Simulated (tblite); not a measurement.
# Molecular dynamics, with input and output: C$_{2}$F$_{3}$O$_{2}$ (charge −1) (part 1 of 2)

C$_{2}$F$_{3}$O$_{2}$ (trifluoroacetate), charge −1, SMILES O=C([O-])C(F)(F)F, computed with GFN2-xTB Langevin dynamics, gas phase (tblite 0.8.0).

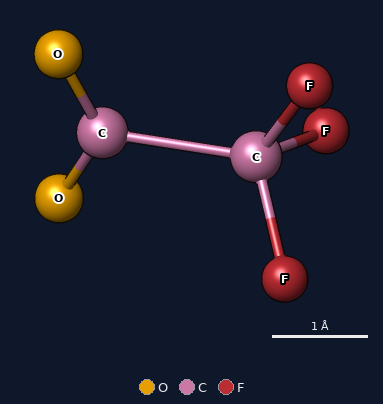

Fig. 1: The input geometry (ball-and-stick view, seen at a tilt). Bond lengths as drawn: C–C 1.65 Å, C–F 1.36 Å and C–O 1.22 Å.

Input file:
```
{"job": {"kind": "md", "xc": "GFN2-xTB", "basis": "xTB", "temperature": 600, "steps": 2000, "every": 50}, "charge": -1, "multiplicity": 1}
O      1.243856     1.316269    -0.559167
C      0.997255     0.159325    -0.266613
O      1.650447    -0.868548    -0.208337
C     -0.583554    -0.083277     0.148293
F     -0.734845    -0.565927     1.410483
F     -1.212847    -0.982595    -0.654541
F     -1.356978     1.029657     0.102805
```

The first line tells a small driver script what to run in tblite; the rest is the geometry in Å.

Machine: 1 CPU thread, shared host.

Launched with:
```bash
OMP_NUM_THREADS=1 python <driver script> task.json out
```

What the program printed:
```
t/fs     T/K      E/eV
    0.0   485.4   -731.44280
   25.0   522.5   -731.24008
   50.0   506.9   -731.18470
   75.0   380.1   -731.33207
  100.0   319.8   -731.25154
  125.0   413.1   -731.30606
  150.0   334.8   -731.06775
  175.0   296.2   -731.02341
  200.0   269.7   -731.24256
  225.0   413.0   -731.14277
  250.0   393.9   -731.08213
  275.0   625.9   -731.22746
  300.0   538.1   -730.96395
  325.0   609.9   -731.18682
  350.0   673.0   -731.22150
  375.0   526.9   -731.09547
  400.0   494.9   -730.95771
  425.0   409.2   -731.07930
  450.0   318.6   -731.08024
  475.0   679.3   -731.13771
  500.0   359.1   -730.71760
  525.0   517.7   -730.76806
  550.0   650.8   -731.11215
  575.0   728.3   -731.01933
  600.0   636.2   -730.81056
  625.0   509.8   -730.74580
  650.0   576.4   -730.77711
  675.0   849.8   -730.95346
  700.0   580.4   -731.06704
  725.0   683.0   -731.10306
  750.0   605.6   -730.72751
  775.0   563.6   -730.83496
  800.0   541.5   -730.83758
  825.0   734.3   -730.90822
  850.0   895.1   -730.81763
  875.0   449.5   -730.82631
  900.0   535.9   -730.98533
  925.0   509.7   -730.91058
  950.0   533.4   -731.09620
  975.0   575.3   -731.20535
 1000.0   448.4   -731.01829
```

Trajectory as extended XYZ (Å, eV, eV/Å), 41 frames, from step=0 to step=40:
```
7
Properties=species:S:1:pos:R:3:forces:R:3 step=0 time_fs=0.0 energy=-731.44280 temperature=485.4
O     1.2439    1.3163   -0.5592    0.0001  -0.0018   0.0001
C     0.9973    0.1593   -0.2666   -0.0027   0.0014   0.0008
O     1.6504   -0.8685   -0.2083    0.0009  -0.0014  -0.0001
C    -0.5836   -0.0833    0.1483    0.0018   0.0039  -0.0030
F    -0.7348   -0.5659    1.4105   -0.0008  -0.0035  -0.0036
F    -1.2128   -0.9826   -0.6545    0.0022   0.0002   0.0061
F    -1.3570    1.0297    0.1028   -0.0016   0.0012  -0.0002
7
Properties=species:S:1:pos:R:3:forces:R:3 step=1 time_fs=25.0 energy=-731.24008 temperature=522.5
O     1.3174    1.3548   -0.4599   -0.0321  -0.2595   0.3241
C     1.0281    0.1918   -0.2528   -0.8518   1.0540  -0.3041
O     1.5482   -0.8806   -0.4019    0.8958  -0.9391   0.0329
C    -0.5764   -0.0961    0.1944   -0.1141   2.1331   0.7852
F    -0.7483   -0.5080    1.5090   -0.1326   0.2431  -0.9139
F    -1.0433   -1.0125   -0.6026   -0.6304  -1.4802  -0.5532
F    -1.5126    0.9667   -0.0062    0.8651  -0.7515   0.6290
7
Properties=species:S:1:pos:R:3:forces:R:3 step=2 time_fs=50.0 energy=-731.18470 temperature=506.9
O     1.3733    1.3897   -0.3121   -0.8693  -0.8544   0.1063
C     0.9752    0.2279   -0.2917    0.1200   0.8522   0.6288
O     1.4823   -0.8423   -0.5287    0.9704  -0.7556  -0.4411
C    -0.5989   -0.1118    0.1957    0.7668   1.6761  -1.0672
F    -0.8588   -0.3713    1.4615    0.0787  -0.5827   1.3866
F    -0.9400   -1.2126   -0.5048   -0.8389   0.3260  -0.0377
F    -1.4491    0.9558   -0.0503   -0.2277  -0.6616  -0.5757
7
Properties=species:S:1:pos:R:3:forces:R:3 step=3 time_fs=75.0 energy=-731.33207 temperature=380.1
O     1.3322    1.3902   -0.2101   -0.0598  -1.0044   0.1085
C     0.9850    0.2083   -0.2339    0.5004  -0.4806  -0.7078
O     1.5007   -0.8654   -0.5974   -0.2554   1.6765   0.6310
C    -0.5737   -0.0572    0.1834    0.4852  -0.7909  -0.1943
F    -0.8202   -0.3069    1.4933    0.0769   0.0146   0.2622
F    -0.9599   -1.1826   -0.4692   -0.3129  -0.1926   0.0732
F    -1.4707    0.8582   -0.1747   -0.4345   0.7774  -0.1728
7
Properties=species:S:1:pos:R:3:forces:R:3 step=4 time_fs=100.0 energy=-731.25154 temperature=319.8
O     1.2824    1.3666   -0.1690   -0.4579  -0.9981  -0.0702
C     0.9614    0.1684   -0.2507    1.2408   1.0782  -0.0104
O     1.6252   -0.8225   -0.5540   -0.8235   0.3591   0.2296
C    -0.5897   -0.0828    0.1252    0.8419  -1.6228   1.1275
F    -0.7827   -0.2182    1.5342    0.1412  -0.2969  -1.4656
F    -1.0563   -1.2088   -0.4918    0.0374  -0.1835   0.6527
F    -1.4501    0.8207   -0.2165   -0.9799   1.6639  -0.4636
7
Properties=species:S:1:pos:R:3:forces:R:3 step=5 time_fs=125.0 energy=-731.30606 temperature=413.1
O     1.1743    1.3918   -0.0849    0.0436  -1.6046  -0.3433
C     0.9867    0.1742   -0.2373    0.7126   0.4152  -0.1793
O     1.7069   -0.8088   -0.4522   -0.9435   1.2524   0.1799
C    -0.6106   -0.1531    0.0523    0.8736   0.5345   0.0287
F    -0.6423   -0.1665    1.4081   -0.5902  -0.3311   0.2776
F    -1.1917   -1.2935   -0.3837   -0.0484   0.0076   0.0970
F    -1.4357    0.8618   -0.3176   -0.0478  -0.2740  -0.0605
7
Properties=species:S:1:pos:R:3:forces:R:3 step=6 time_fs=150.0 energy=-731.06775 temperature=334.8
O     1.1710    1.3636    0.0388   -0.1740  -0.4418  -0.3539
C     1.0351    0.1756   -0.1938    0.5761   0.1937  -0.1426
O     1.7986   -0.7606   -0.3332   -0.3968   0.0235  -0.2144
C    -0.6018   -0.2146   -0.0423    0.0999   1.6587  -0.2895
F    -0.6314   -0.1098    1.2802   -0.4358  -0.8549   1.9317
F    -1.3136   -1.3150   -0.3776    0.1875  -0.2583  -0.1260
F    -1.4354    0.8479   -0.3679    0.1431  -0.3209  -0.8052
7
Properties=species:S:1:pos:R:3:forces:R:3 step=7 time_fs=175.0 energy=-731.02341 temperature=296.2
O     1.2631    1.3470    0.1261   -0.7328   0.4094  -0.2711
C     1.0837    0.1788   -0.1346    0.2834   1.2352   0.4115
O     1.8543   -0.7283   -0.2355   -0.1840  -1.5597  -0.5443
C    -0.6245   -0.1530   -0.0982   -0.5775  -0.2425   1.6249
F    -0.7213   -0.1491    1.3440   -0.3552  -0.2861  -1.5986
F    -1.3045   -1.3085   -0.4900    0.8684   0.6382   0.3441
F    -1.4952    0.8268   -0.4770    0.6978  -0.1946   0.0335
7
Properties=species:S:1:pos:R:3:forces:R:3 step=8 time_fs=200.0 energy=-731.24256 temperature=269.7
O     1.3142    1.3976    0.1269    0.3329  -0.2226  -0.0845
C     1.1134    0.2222   -0.0590   -0.2707  -1.2918  -0.4101
O     1.7186   -0.8365   -0.1863   -0.4856   1.5263   0.1400
C    -0.6108   -0.0771   -0.0325   -0.3928  -0.9160  -0.1500
F    -0.8404   -0.1785    1.3060   -0.4007   0.4447   0.0096
F    -1.1203   -1.2967   -0.4948    0.6119   0.5871  -0.0320
F    -1.5163    0.8173   -0.5655    0.6049  -0.1278   0.5270
7
Properties=species:S:1:pos:R:3:forces:R:3 step=9 time_fs=225.0 energy=-731.14277 temperature=413.0
O     1.3745    1.3318   -0.0426   -0.9154  -0.7694  -0.3745
C     0.9493    0.1630   -0.1065    1.6059   2.1906   0.7069
O     1.5739   -0.8776   -0.0732    0.5885  -1.3300  -0.2821
C    -0.5647   -0.1047    0.0266   -1.7464   1.4358  -0.7116
F    -0.9484   -0.0815    1.3046    0.0662  -0.8233   0.7070
F    -0.8783   -1.2796   -0.5434   -0.4894   0.2028   0.3102
F    -1.5051    0.8479   -0.4760    0.8906  -0.9065  -0.3559
7
Properties=species:S:1:pos:R:3:forces:R:3 step=10 time_fs=250.0 energy=-731.08213 temperature=393.9
O     1.3186    1.3077   -0.2641    1.1262   1.2880   0.0234
C     1.0748    0.1676   -0.0259   -0.6484  -3.6843  -0.3971
O     1.6211   -0.9539    0.0820   -0.5020   2.5911   0.0272
C    -0.6063   -0.1145    0.0349   -0.0170   1.9394   0.5800
F    -0.9819    0.0051    1.3799   -0.0466  -1.1299  -0.8352
F    -0.9125   -1.2569   -0.5687   -0.5656  -0.4659   0.6436
F    -1.4823    0.8264   -0.5260    0.6533  -0.5384  -0.0418
7
Properties=species:S:1:pos:R:3:forces:R:3 step=11 time_fs=275.0 energy=-731.22746 temperature=625.9
O     1.3438    1.2500   -0.4358   -0.7765  -0.9504   0.2745
C     1.0169    0.1115   -0.0472    0.7099   2.3213  -0.9712
O     1.7248   -0.7984    0.3160   -0.4846  -0.9766   0.2958
C    -0.6328   -0.0456    0.0074    1.3959  -2.4987   0.6889
F    -0.9611   -0.0711    1.3274   -0.4760   0.6054   0.0647
F    -1.1394   -1.2813   -0.4176    0.3145   0.4639  -0.1186
F    -1.3315    0.8366   -0.6461   -0.6831   1.0352  -0.2342
7
Properties=species:S:1:pos:R:3:forces:R:3 step=12 time_fs=300.0 energy=-730.96395 temperature=538.1
O     1.2469    1.2391   -0.6467    0.5820  -1.3390   0.8234
C     1.1047    0.1788   -0.0556   -0.0858  -1.8700   0.9326
O     1.7339   -0.7368    0.5209   -0.5759   2.4066  -1.4260
C    -0.6066   -0.1412    0.0542    1.5566  -0.6032  -1.0570
F    -1.0711   -0.0651    1.2757   -0.4690   1.3406   2.2402
F    -1.2573   -1.2904   -0.3089    0.3407  -0.6851  -1.2174
F    -1.1017    0.8147   -0.7217   -1.3486   0.7501  -0.2958
7
Properties=species:S:1:pos:R:3:forces:R:3 step=13 time_fs=325.0 energy=-731.18682 temperature=609.9
O     1.2272    1.0935   -0.7199   -0.3593  -1.1665   1.0441
C     0.9857    0.1242    0.0255    1.6075   0.6984  -1.0098
O     1.7566   -0.5949    0.6603   -0.9391   0.1275  -0.0687
C    -0.6233   -0.1784    0.0760    0.9192   1.3683  -0.8982
F    -1.1128    0.1057    1.3061   -0.4828  -0.3384  -0.3310
F    -1.1146   -1.3506   -0.3736   -0.0926  -0.0405   0.4753
F    -1.1198    0.7647   -0.8081   -0.6530  -0.6488   0.7882
7
Properties=species:S:1:pos:R:3:forces:R:3 step=14 time_fs=350.0 energy=-731.22150 temperature=673.0
O     1.3772    0.9792   -0.8060    0.1031  -0.8699   0.7411
C     1.0502    0.1330    0.0200    0.0929   0.1956   0.5754
O     1.5879   -0.5955    0.8556    0.3317   0.5744  -0.7412
C    -0.5547   -0.1119    0.0878   -2.0466   1.7085  -1.3576
F    -1.2742    0.1766    1.2364    0.8318  -0.6278  -0.7031
F    -0.8940   -1.3339   -0.3417   -0.0649  -0.1974   0.5020
F    -1.2468    0.7269   -0.8666    0.7518  -0.7834   0.9834
7
Properties=species:S:1:pos:R:3:forces:R:3 step=15 time_fs=375.0 energy=-731.09547 temperature=526.9
O     1.6681    0.7531   -0.8356   -0.7475   0.9670  -0.1508
C     1.0521    0.1933    0.0428    0.7634  -2.5871   0.9392
O     1.4317   -0.6515    0.8731   -0.3273   1.3230  -0.2659
C    -0.6097    0.0552    0.0158   -0.5791  -0.1611   0.4660
F    -1.3271    0.2123    1.2072    0.8808   0.1489  -0.6333
F    -0.7755   -1.2694   -0.2581   -0.2504   0.3284  -0.2359
F    -1.3919    0.7200   -0.8797    0.2601  -0.0192  -0.1194
7
Properties=species:S:1:pos:R:3:forces:R:3 step=16 time_fs=400.0 energy=-730.95771 temperature=494.9
O     1.7100    0.6703   -0.7700    0.1018  -0.9555   0.5477
C     1.1366   -0.0342    0.0434   -0.1740   2.3996  -0.7466
O     1.3368   -0.7395    0.9847    0.4380  -0.3554   0.0488
C    -0.6016    0.1548   -0.0940   -0.3359  -2.2267   1.8780
F    -1.2393    0.3880    1.1171    0.5090   0.5472   0.0570
F    -0.8299   -1.2339   -0.1756   -0.5799   0.3480  -0.8427
F    -1.4394    0.7335   -0.9527    0.0409   0.2429  -0.9422
7
Properties=species:S:1:pos:R:3:forces:R:3 step=17 time_fs=425.0 energy=-731.07930 temperature=409.2
O     1.7332    0.5676   -0.7485   -0.8834   0.9679   0.0240
C     1.0681    0.0417    0.1224    0.6076  -1.8603  -0.9905
O     1.4078   -0.7777    0.9596   -0.5141   0.3779   0.8045
C    -0.6470    0.0201    0.0091    0.7355   0.5012  -1.7847
F    -1.1601    0.5901    1.0942   -0.5637  -0.4766   0.6300
F    -1.0644   -1.2880   -0.1787   -0.0232   1.2896   0.5741
F    -1.2912    0.7412   -1.0386    0.6413  -0.7996   0.7426
7
Properties=species:S:1:pos:R:3:forces:R:3 step=18 time_fs=450.0 energy=-731.08024 temperature=318.6
O     1.6157    0.6845   -0.7272   -0.1463  -0.0388  -0.3114
C     1.0473   -0.0551    0.0522   -0.0553   0.3476   0.5889
O     1.4239   -0.7706    0.9661    0.4298  -0.5479   0.2942
C    -0.5704   -0.0587    0.0357    0.3042   3.9337  -1.7164
F    -1.1596    0.5687    1.0787    0.1872   0.1909   0.4457
F    -1.1692   -1.1499   -0.1092   -1.3513  -4.3247   0.2613
F    -1.1372    0.6314   -1.0887    0.6317   0.4392   0.4377
7
Properties=species:S:1:pos:R:3:forces:R:3 step=19 time_fs=475.0 energy=-731.13771 temperature=679.3
O     1.5645    0.7365   -0.6631    0.0177  -0.1334   0.4574
C     1.0706   -0.0517    0.1231   -0.1628  -0.1292  -0.7101
O     1.4786   -0.8944    0.8939   -0.2824   0.3063  -0.0021
C    -0.6611    0.0001   -0.0553    1.0138   0.0490   1.8891
F    -1.2520    0.6182    1.0991    0.3467   0.0051  -1.7219
F    -1.2543   -1.2266    0.0025   -0.0743   0.4825  -0.8795
F    -0.9201    0.6800   -1.2016   -0.8588  -0.5802   0.9671
7
Properties=species:S:1:pos:R:3:forces:R:3 step=20 time_fs=500.0 energy=-730.71760 temperature=359.1
O     1.6950    0.7504   -0.5338   -1.2627  -0.4094   0.5076
C     1.1171   -0.0857    0.1591    0.6046   0.6894  -0.6108
O     1.5273   -0.9911    0.8374   -0.1533  -0.5932   0.6073
C    -0.5866    0.0587    0.0594   -0.2397  -3.0851   1.4753
F    -1.3463    0.7622    0.8953   -0.0359   0.3834   1.8550
F    -1.4069   -1.1893   -0.1117    1.2616   0.4627   1.1053
F    -0.9006    0.5532   -1.0403   -0.1746   2.5522  -4.9397
7
Properties=species:S:1:pos:R:3:forces:R:3 step=21 time_fs=525.0 energy=-730.76806 temperature=517.7
O     1.6317    0.7508   -0.4058    0.9200   0.3741  -0.2598
C     1.2940   -0.1727    0.2504   -1.4002   0.1428  -0.0562
O     1.6316   -1.0626    0.9638   -0.5654   0.2060  -0.2688
C    -0.7633    0.0088   -0.0769    2.2844  -0.5741   1.2355
F    -1.3759    0.8292    0.8562   -0.2366  -0.2671  -0.2875
F    -1.4264   -1.2202   -0.0172   -0.3587   0.8593  -0.6375
F    -0.8862    0.6637   -1.2813   -0.6435  -0.7410   0.2742
```

Time and hardware: the tblite run behind this (7 atoms in its input) took 18 s on one thread (processor not recorded).
